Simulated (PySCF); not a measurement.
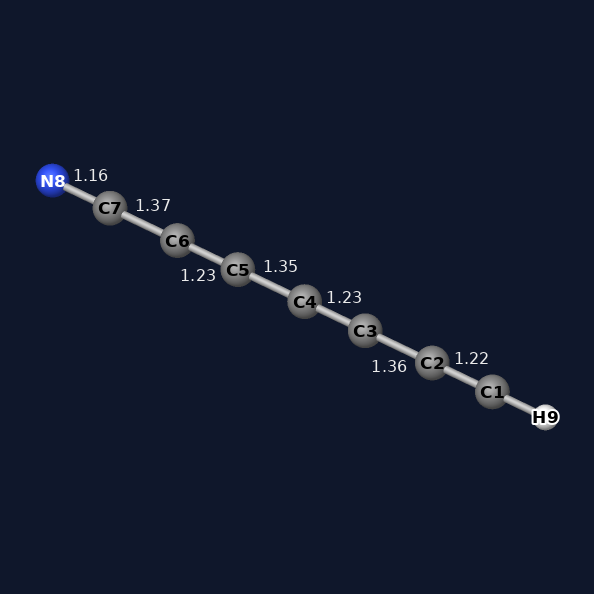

Bond lengths are marked in Å; every bond is drawn as one stick. Computed geometry: PBE0-D3(BJ)/def2-SVP optimisation. No frequency run is at hand to confirm it as a minimum.

### Which of the marked bonds are single, double, triple or aromatic?

C1–C2 triple; C2–C3 single; C3–C4 triple; C4–C5 single; C5–C6 triple; C6–C7 single; C7–N8 triple.

### Give the structure as SMILES.

C#CC#CC#CC#N

The PBE0-D3(BJ)/def2-SVP geometry optimisation behind this (9 atoms in its input) took 13 s (wall time) on one thread (processor not recorded).
